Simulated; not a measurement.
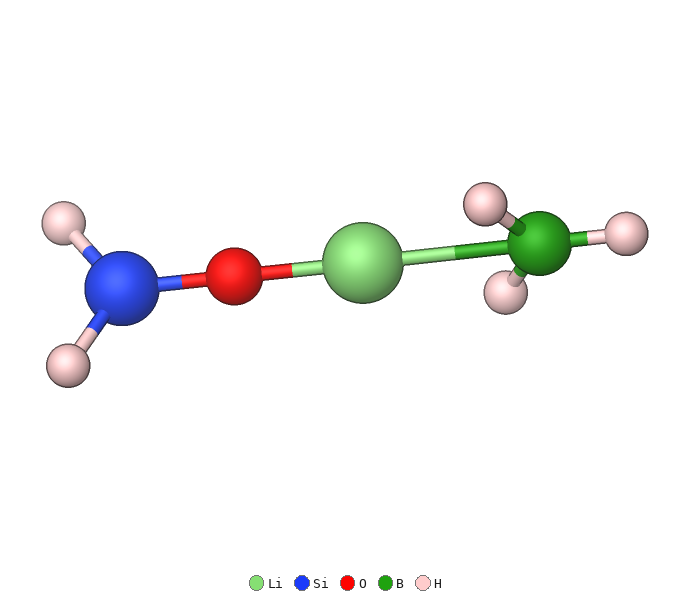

State: charge +1, singlet. The geometry was computed by an optimisation with PBE0-D4/def2-TZVP. No frequency run is at hand to confirm it as a minimum. Method: RKS PBE-D4/def2-TZVPP.

What does the calculation give?

The species is BH₅LiOSi⁺.
- dispersion correction: −9.2 kJ/mol

The PBE-D4/def2-TZVPP run behind this (9 atoms in its input) took 1.7 s of wall time on 2 threads of Arm Neoverse V2. The host was shared, so the time is rough. The program was a development build.
